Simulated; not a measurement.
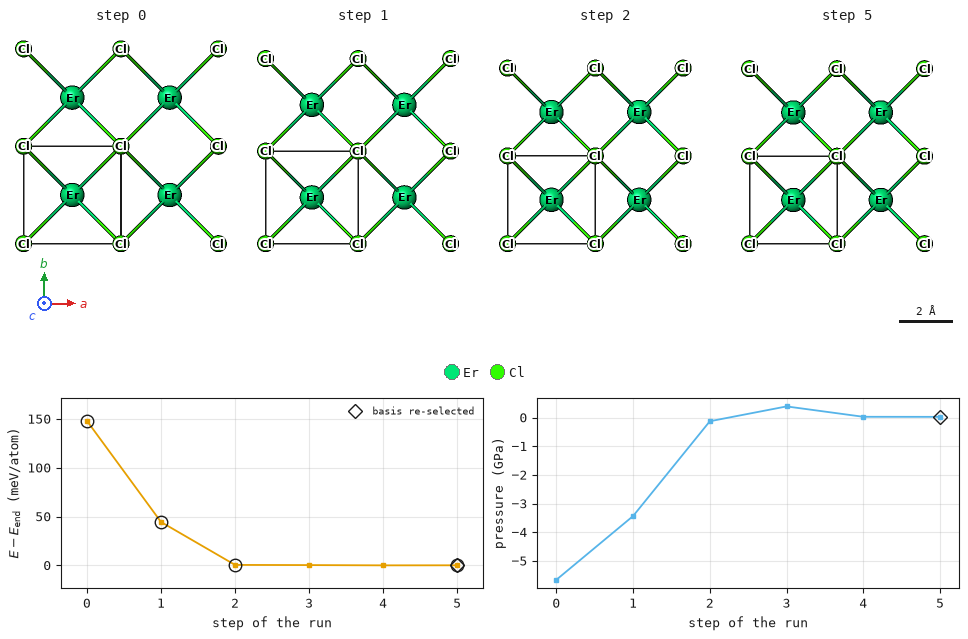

Frames of a relaxation of a crystal of ErCl (a generated structure, set up in P4/mmm) (coarse preliminary run), marked on the history of the run. Style: ball-and-stick. Shown: the cell of the calculation, repeated 2 × 2 × 1 with one cell outlined, along the c axis.

All numbers below come from an electronic-structure code, DFT PBE, scalar-relativistic, plane waves, PAW; 4f electrons in the core of a trivalent norm-conserving potential. Set-up: plane-wave cutoff 770 eV; k-point mesh 6 × 6 × 4; occupations gaussian; smearing width 0.1 eV; no spin polarisation; cell and atoms relaxed; force threshold 0.04 eV/Å; at most 70 steps.

> Describe the path.

After 4 accepted moves (5 points after the start) the energy has fallen by 148 meV per atom. All forces vanish by symmetry, so only the cell relaxes. The pressure goes from −5.66 to 0.02 GPa. At 1 point the geometry stayed and the basis and grid were re-selected for the new cell (energy shift of 0.1 meV per atom at most each time). The atoms keep their places relative to the cell (all moves are under 0.005 Å). The drawn cell changes as follows: a = b 3.691 → 3.315 Å (−10.2 %), c 4.097 → 4.078 Å (−0.5 %); the volume changes by −19.7 %. Among the contacts that change: Er–Er 3.691 → 3.315 Å, Cl–Er 3.318 → 3.107 Å. The space group stays P4/mmm (No. 123). Cost: 35 s on 1 thread of Intel(R) Xeon(R) Processor @ 2.50GHz (Skylake/Cascade Lake) (shared host), peak memory 0.38 GiB. From step 0 to 1: volume −11.1 %, energy −104 meV per atom. From step 1 to 2: volume −10.0 %, energy −44.0 meV per atom. From step 2 to 5: volume +0.3 %, energy −0.4 meV per atom.

Limits of the set-up: the k-point mesh is coarse for a cell with partly filled bands.
